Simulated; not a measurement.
# V_Si in SiC (F-43m), charge 0

Aim: the structure, spin and electronic states of V_Si in SiC (F-43m) with charge 0. The model is a cell of 128 host atoms with 1 Si taken out.

Calculated with an electronic-structure code; plane-wave PAW DFT, PBEsol; relaxation of all atoms of a supercell; PAW set soft_1.

## 1. The starting structure

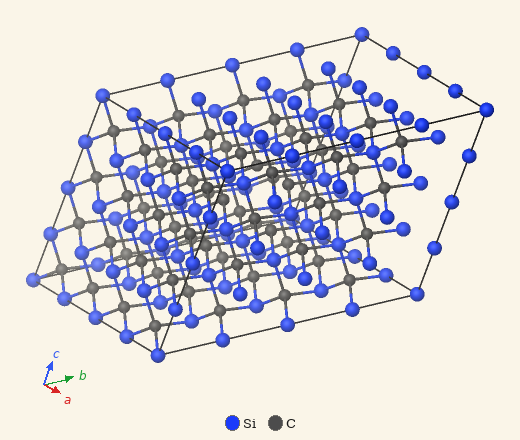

The starting structure, seen slightly off an axis (silicon blue, carbon dark grey). Bonds to atoms that aren't drawn are left out. Some periodic images of atoms are drawn too.

The cell holds 127 atoms: 63 Si and 64 C. Cell: a = 12.323 Å, b = 12.323 Å, c = 12.323 Å, α = 60.0°, β = 60.0°, γ = 60.0°. It derives from SiC (space group F-43m). Nearest the centre at fractional (0.500, 0.500, 0.500): C84 at 1.89 Å, C54 at 1.89 Å, C78 at 1.89 Å, C85 at 1.89 Å, Si108 at 3.08 Å, Si55 at 3.08 Å, Si61 at 3.08 Å, Si53 at 3.08 Å.

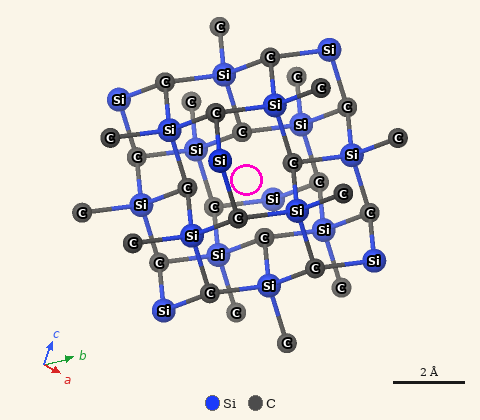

The atoms within 5 Å of the centre. A ring marks the centre wherever it is empty.

Screening for the image-charge correction: ε∞ = 7.06, ε0 = 10.44, computed on the host (DFPT, PBEsol).

The cell's shortest repeat is 12.3 Å.

Spin is on, and the cell's moment is fixed at 2 μB.

## 2. Relaxation, PBEsol

Random displacements of about 0.04 Å break the site symmetry at the start, so that the relaxation can reach a distorted minimum if there is one. Forces are taken at one point at (¼, ¼, ¼). The moment is locked at 2 μB to get this spin state; other moments, where tried, are runs of their own.

The input, q0_M2.relax/input.yaml:

```yaml
crystal:
  lattice:
    - [0.0, 2.1784557, 2.1784557]
    - [2.1784557, 0.0, 2.1784557]
    - [2.1784557, 2.1784557, 0.0]
  atoms:
    - { symbol: Si, position: [0.0, 0.0, 0.0] }
    - { symbol: C, position: [0.25, 0.25, 0.25] }
  supercell: [4, 4, 4]
  defects: [{ vacancy: 84 }]
basis:
  ecutwfc: 420
  xc_grid: 2
hamiltonian:
  xc: pbesol
  pseudopotentials: { kind: paw, paw: { folder: soft_1 }, xc_functional: pbe }
kpoints:
  mp_grid: { grid: [1, 1, 1], shift: [0.25, 0.25, 0.25] }
magnetization:
  spin_polarized: true
  initial_magnetization: 2
  spin_locking: { lock_magnetization: hard }
scf:
  occupations: { method: fixed }
  max_iter: 60
output:
  forces: true
  charged_corrections:
    epsilon: 7.06
    static_epsilon: 10.44
    defect_position: [0.5, 0.5, 0.5]
relax:
  f_tol: 0.015
  max_steps: 60
  random_displacement: { amplitude: 0.04, seed: 5759 }
checkpoint:
  write: "../q0_M2.relax.run"
  compress: false
  write_wavefunctions: true
  write_every: 100000
```

Started as:

```console
> dft run input.yaml --threads 32 --pin off --max-ram 84787MiB --backend cuda --events-out ev --progress --plain --runs-dir out --max-vram 78GiB
```

Numbers of over 12 decimals in the logs are rounded to 6 here.

Log:

```text
[... repeated set-up lines and file paths are left out, and long positions are rounded to six places ...]
Engine: dft, aarch64-unknown-linux-gnu
Pseudopotentials: kind: paw
Pseudopotential: Si, paw, valence charge 4, recommended cutoff 420 eV (normal), soft_1/Si.paw
Pseudopotential: C, paw, valence charge 4, recommended cutoff 420 eV (normal), soft_1/C.paw
Functional definition: PBEsol
  exchange = pbesol_x
  correlation = pbesol_c
[...]
Crystal: 127 atoms, lattice volume = 1323.293 Å³
Basis set: ecut = 420 eV, 25893 PW (Γ), exchange–correlation on 180×180×180 points (8 copies of the dense FFT grid, shifted against one another)
Bands: 382, of which v1, the nominal top of the filled ones, is band 254 counted from 1 (253 counted from 0)
Symmetry: 1 space group operations
k-points: 1
Non-local potential: Si, projectors of the file, l = 0: 2, l = 1: 2, l = 2: 1
Non-local potential: C, projectors of the file, l = 0: 2, l = 1: 2, l = 2: 1
PAW form: soft (Blöchl's): semilocal exchange-correlation on the pseudo side does not see the compensation charge
PAW frozen core: Si, regenerated for the run's functional, and the local potential with it (the file was generated under x = pbe(κ = 0.804, μ = 0.219515), c = pbe(β = 0.066725))
PAW frozen core: C, regenerated for the run's functional, and the local potential with it (the file was generated under x = pbe(κ = 0.804, μ = 0.219515), c = pbe(β = 0.066725))
PAW one-centre angular grid: Si, 110 points (default); XC on 64 Gauss nodes
PAW one-centre angular grid: C, 110 points (default); XC on 64 Gauss nodes
Initial density: superposition of atomic densities (chi_scale 0.1, normalization cell)
Starting moments: Σ|m| = 2 μB on 127 of 127 sites
Initial wavefunctions: pseudopotential atomic-orbital guess
[...]
Functional: x = pbesol(κ = 0.804, μ = 0.123457), c = pbesol(β = 0.046)
SCF iter   1: F=—  HF=-55071.097188 eV  |Δ(HF+E_count)|=         —  Δρ=7.31e-2 (↑7.31e-2 ↓7.29e-2)  dr2=3.45e2  dr2_m=4.86e-1  M=2.000 μB ∫|m|=2.043 μB  Hψ=2584
preconditioner: auto → Resta (q_TF=auto, 2.326 Å⁻¹)  ε∞=4.2  [insulator: Δε(μ)=0.231 eV  Ē_g=12.825 eV  n_scr=282 (ndim 8)  ℏωp=23.0 eV  f_vac=0.000  ε∞_Penn≈4.2]
spin=Collinear: Resta preconditioning applied to the charge; magnetization (m = ρ↑ − ρ↓) channel mixes plain (no charge-response kernel on spin).
SCF iter   2: F=—  HF=-54993.863467 eV  |Δ(HF+E_count)|=    7.72e1  Δρ=4.14e-2 (↑4.14e-2 ↓4.10e-2)  dr2=1.06e2  dr2_m=2.78e-1  M=2.000 μB ∫|m|=2.039 μB  Hψ=1295
[...]
SCF iter  17: F=-54960.981385 eV  HF=-54960.981385 eV  |Δ(HF+E_count)|=   1.30e-7  Δρ=3.43e-6 (↑3.43e-6 ↓1.26e-6)  dr2=2.32e-7  dr2_m=5.10e-8  M=2.000 μB ∫|m|=2.535 μB  Hψ=1567
SCF 1 converged in 17 iterations: F = -54960.981385 eV  dr2 = 2.32e-7
  greatest PAW one-centre occupation: 0.678 electrons in one spin orbital (limit 2), on the C atom at site 77 (counted from 0), in its partial waves of l = 0
relax step   1: F+E_penalty+E_count = -54960.98138476 eV  Δ(F+E_penalty+E_count) = +0.000e0 eV  max|allowed force component| = 1.653e0 eV/Å  Δτ_max = 0.0000 Å  (17 SCF iters, dr2 threshold 5.63e-6 eV, accepted)
[... the SCF cycles and remarks between the steps are left out from here to the last step ...]
relax step   2: F+E_penalty+E_count = -54963.34552402 eV  Δ(F+E_penalty+E_count) = -2.364e0 eV  max|allowed force component| = 1.051e0 eV/Å  Δτ_max = 0.1482 Å  (8 SCF iters, dr2 threshold 1.00e-4 eV, accepted)
relax step   3: F+E_penalty+E_count = -54964.12883433 eV  Δ(F+E_penalty+E_count) = -7.833e-1 eV  max|allowed force component| = 1.647e-1 eV/Å  Δτ_max = 0.0806 Å  (9 SCF iters, dr2 threshold 6.91e-5 eV, accepted)
relax step   4: F+E_penalty+E_count = -54964.11219476 eV  Δ(F+E_penalty+E_count) = +1.664e-2 eV  max|allowed force component| = 2.336e-1 eV/Å  Δτ_max = 0.0408 Å  (10 SCF iters, dr2 threshold 1.69e-6 eV, rejected (line search))
relax step   5: F+E_penalty+E_count = -54964.14304514 eV  Δ(F+E_penalty+E_count) = -1.421e-2 eV  max|allowed force component| = 1.164e-2 eV/Å  Δτ_max = 0.0195 Å  (11 SCF iters, accepted)
relax step   6: F+E_penalty+E_count = -54964.14313840 eV  Δ(F+E_penalty+E_count) = -9.326e-5 eV  max|allowed force component| = 3.189e-3 eV/Å  Δτ_max = 0.0036 Å  (8 SCF iters, accepted)
[...]
SCF iter   2: F=—  HF=-54964.143146 eV  |Δ(HF+E_count)|=   1.80e-4  Δρ=1.14e-5 (↑1.14e-5 ↓1.08e-5)  dr2=4.77e-6  dr2_m=1.54e-7  M=2.000 μB ∫|m|=2.600 μB  Hψ=804
SCF iter   3: F=—  HF=-54964.143144 eV  |Δ(HF+E_count)|=   1.14e-6  Δρ=5.46e-6 (↑5.46e-6 ↓3.85e-6)  dr2=1.44e-6  dr2_m=5.26e-8  M=2.000 μB ∫|m|=2.600 μB  Hψ=942
iter 4 did not close the SCF: its close was put off for a magnetic moment that had not settled (scf_convergence_deferred on its scf_iter line)
SCF iter   4: F=-54964.143144 eV  HF=-54964.143144 eV  |Δ(HF+E_count)|=   1.62e-7  Δρ=1.26e-6 (↑1.26e-6 ↓1.24e-6)  dr2=7.44e-8  dr2_m=3.40e-9  M=2.000 μB ∫|m|=2.600 μB  Hψ=2220
iter 5 did not close the SCF: its close was put off for a magnetic moment that had not settled (scf_convergence_deferred on its scf_iter line)
SCF iter   5: F=-54964.143144 eV  HF=-54964.143144 eV  |Δ(HF+E_count)|=   2.42e-9  Δρ=1.08e-6 (↑1.08e-6 ↓5.53e-7)  dr2=2.97e-8  dr2_m=3.40e-9  M=2.000 μB ∫|m|=2.600 μB  Hψ=2153
SCF iter   6: F=-54964.143144 eV  HF=-54964.143144 eV  |Δ(HF+E_count)|=   1.49e-9  Δρ=4.20e-7 (↑4.20e-7 ↓2.91e-7)  dr2=2.65e-9  dr2_m=1.01e-9  M=2.000 μB ∫|m|=2.600 μB  Hψ=1516
SCF 7 converged in 6 iterations: F = -54964.143144 eV  dr2 = 2.65e-9
relax step   7: F+E_penalty+E_count = -54964.14314433 eV  Δ(F+E_penalty+E_count) = -5.930e-6 eV  max|allowed force component| = 7.988e-4 eV/Å  Δτ_max = 0.0009 Å  (6 SCF iters, accepted)
[...]
NSCF: frozen V_eff on 1 k-points
the band table was solved once a step of the walk had ended and its energy, with any forces and stress, was formed, with the checks that follow a solve (5009 applications of the Hamiltonian). They found nothing against the state; [...]
SCF converged after 6 iterations
Stability checked in part: among states of this total moment the steps that led to this state did not find it unstable. No probe was made; neither looks for a lower state of another moment (fixed_total_moment; see scf.lower_state_search)
Magnetization: 2.0000 μB (255.0000 up, 253.0000 down)
Absolute magnetization: 2.6069 μB (∫|ρ↑−ρ↓|, with the PAW one-centre terms)
Spin contamination: 0.0993 ħ² per cell (⟨S²⟩ above its minimum at these occupations)
Per-site moments (μB) at R_I (Å): [(9.61627172443062e-6, 0.777799), (-6.579905187814586e-5, 0.778032), (2.3755586419363686e-5, 0.777761), [... 6 left out ...]
Free energy (F): -54964.143144 eV
Harris-Foulkes:  -54964.143144 eV  (|F-HF|=1.46e-10)
Internal energy: -54964.143144 eV  (E = F + TS)
E sigma→0 (E₀):  -54964.143144 eV
Fermi energy:    9.754424 (↑ 9.754424, ↓ 9.163993) eV
--- Per-component energies (eV) ---
  E_band       = 1716.180305
  E_kinetic    = 8467.826793
  E_local      = -6331.366373  (includes V_loc(G=0)·N_el)
  E_nonlocal   = 2882.908038
  E_hartree    = 2095.015100
  E_xc         = -6644.212266
  E_vxc        = -6886.973145  (∫ρ·V_xc dr)
  E_paw        = -37513.335101  (= ΣΔE_a)
  E_vpaw       = -606.247940  (= ΣTr[D̂ρ^β])
  E_aug_tail   = 0.003070  (compensation charges beyond the density's cutoff)
  E_ewald      = -17924.321160
  E_core_change = 3.338755  (= ΣΔE_core)
  E_smearing   = -0.000000  (= −TS)
  E_closure    = -0.000000  (closes the sum)
  Σ components = -54964.143144   (vs F -54964.143144, Δ=0.00e0)
--- Forces (eV/Å), atoms counted from 1 ---
  atom   1  Si    -0.00001700     0.00002017     0.00002986
  atom   2  C     -0.00015390    -0.00008278    -0.00009396
  [... 4 atoms left out ...]
  [... 121 more lines of this table ...]
  max |Σ_I F_I| component: 3.68e-5 eV/Å
--- Band table (eV) ---
  k-point 0 ↑: bands = ["-6.0734", "-5.4732", "-5.0951", "-5.0942", "-5.0495", "-4.8899", "-4.8894", "-4.8227", "-4.7059", "-4.7054", [... rest cut ...]
  k-point 0 ↓: bands = ["-6.0621", "-5.4624", "-5.0893", "-5.0821", "-5.0404", "-4.8842", "-4.8710", "-4.7962", "-4.7004", "-4.6892", [... rest cut ...]
--- Relaxed structure (7 steps of the walk, 6 accepted, 0 SCFs on fresh bases) ---
  F+E_penalty+E_count = -54964.14314433 eV   max|allowed force component| = 7.988e-4 eV/Å
  atoms:
    - { symbol: Si, position: [-0.000429, -0.000181, 0.000463] }
    - { symbol: C, position: [0.062195, 0.062348, 0.062992] }
    [... 4 atoms left out ...]
  [... 121 more lines of this table ...]
```

It took 15 s on 1 × NVIDIA GB200 with 32 threads of Arm Neoverse V2, shared host; peak memory 2.1 GiB.

Relaxation path:

| step | energy less that of the first step (eV) | largest force component (eV/Å) |
| --- | --- | --- |
| 1 | 0.0000 | 1.6526 |
| 2 | -2.3641 | 1.0514 |
| 3 | -3.1474 | 0.1647 |
| 4 | -3.1308 | 0.2336 |
| 5 | -3.1617 | 0.0116 |
| 6 | -3.1618 | 0.0032 |
| 7 | -3.1618 | 0.0008 |

Relaxation step 4 was tried and not accepted.

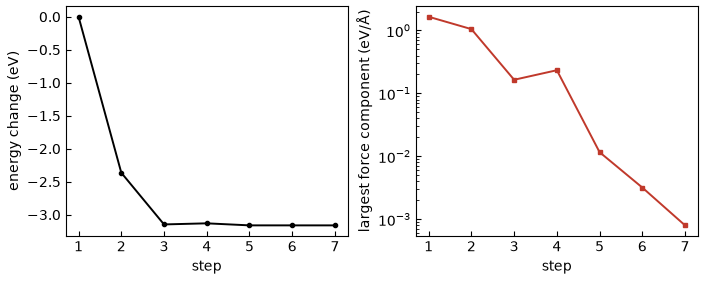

Energy and largest force along the relaxation.

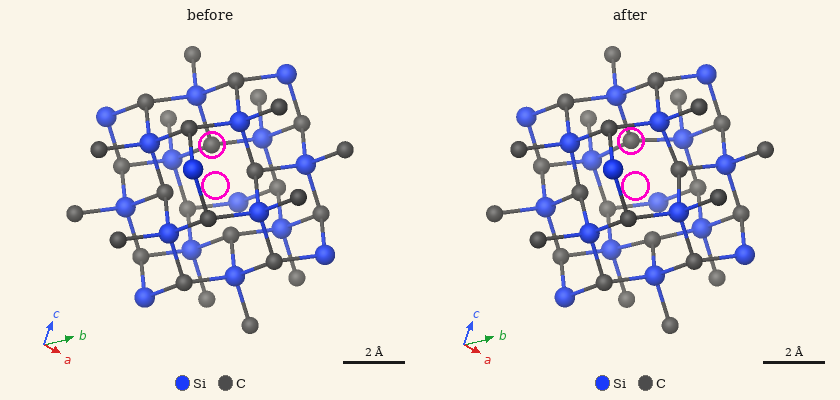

Before and after: the atoms that start within 5 Å of the centre. C54, which moves most, is ringed if it is among them. A ring with no atom in it marks the empty centre.

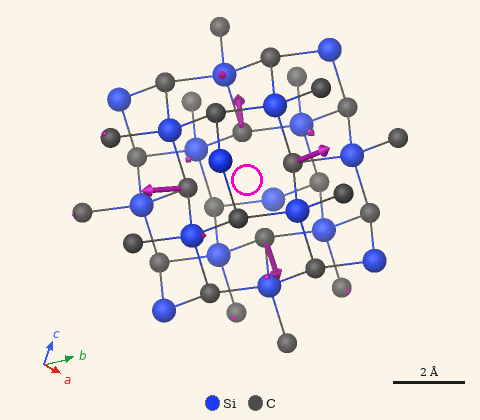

Displacements in the relaxation from the typed sites near the centre, exaggerated, the mean shift taken out; the longest in the cell stands for 0.20 Å. A ring marks the centre wherever it is empty.

The atoms that moved most (Å, from the sites as typed, ahead of the random displacement, the mean shift of all atoms taken out):

| atom | dx | dy | dz | length |
| --- | --- | --- | --- | --- |
| C54 | 0.110 | -0.114 | -0.114 | 0.195 |
| C85 | 0.116 | 0.110 | 0.110 | 0.194 |
| C78 | -0.102 | 0.103 | -0.117 | 0.186 |
| C84 | -0.101 | -0.117 | 0.103 | 0.186 |
| Si55 | -0.005 | 0.034 | 0.003 | 0.035 |
| Si61 | -0.005 | 0.003 | 0.034 | 0.035 |
| Si53 | -0.030 | -0.004 | -0.004 | 0.030 |
| Si114 | 0.011 | 0.015 | -0.009 | 0.021 |

The largest force component ends at 0.0008 eV/Å, within the tolerance of 0.015 eV/Å. The energy fell by 3.16 eV, counted from the randomly displaced start.

Neighbours of the ideal centre at the end:

| atom | distance (Å) |
| --- | --- |
| C84 | 2.067 |
| C78 | 2.074 |
| C85 | 2.080 |
| C54 | 2.085 |
| Si114 | 3.061 |
| Si108 | 3.065 |
| Si116 | 3.073 |
| Si61 | 3.077 |
| Si90 | 3.079 |
| Si92 | 3.079 |
| Si83 | 3.081 |
| Si55 | 3.081 |
| Si86 | 3.083 |
| Si77 | 3.085 |
| Si79 | 3.087 |
| Si53 | 3.089 |

## 3. Outcome

```json
{
  "charge": "0",
  "total moment": "2.00 μB, locked in the input",
  "energy gained in the first finished relaxation of this state as set up": "3.16 eV, from the randomly displaced start",
  "largest displacement from the ideal sites": "0.20 Å",
  "atoms nearest to the centre": "C 2.07, C 2.07, C 2.08, C 2.09, Si 3.06, Si 3.07, Si 3.07, Si 3.08, Si 3.08, Si 3.08, Si 3.08, Si 3.08, Si 3.08, Si 3.08 Å"
}
```

**Reading.** At charge 0 the cell relaxes by 3.16 eV from its start (a figure that depends in part on that start) in its first finished relaxation; after the last one (PBEsol) atoms stand up to 0.20 Å from the ideal sites. The energy fell by 3.162 eV from the randomly displaced start; against the sites as typed, C54 ends farthest off, by 0.20 Å, once the mean shift is taken out. The character of the states at the filling edge was not obtained, because no run with that analysis finished for this charge. Limits: one k-point off the zone centre stands for the whole zone; PBEsol makes the gap too small and tends to spread out bound carriers.

[Logs are printed without paths, hosts, clocks, repeated set-up lines and the standing remarks that a program may print on its own settings, such as how far it seeks lower states.]

[Hosts, paths, dates, database ids (printed as entryN), source tags and the programs' standing remarks are cut or masked in the printed files.]

[A defect's name tells the site on which it was built; relaxed atoms can leave that site.]

[For some hosts the program warned that the k-mesh of the response run may be too coarse for force constants and the static dielectric constant; such warnings are not shown here.]
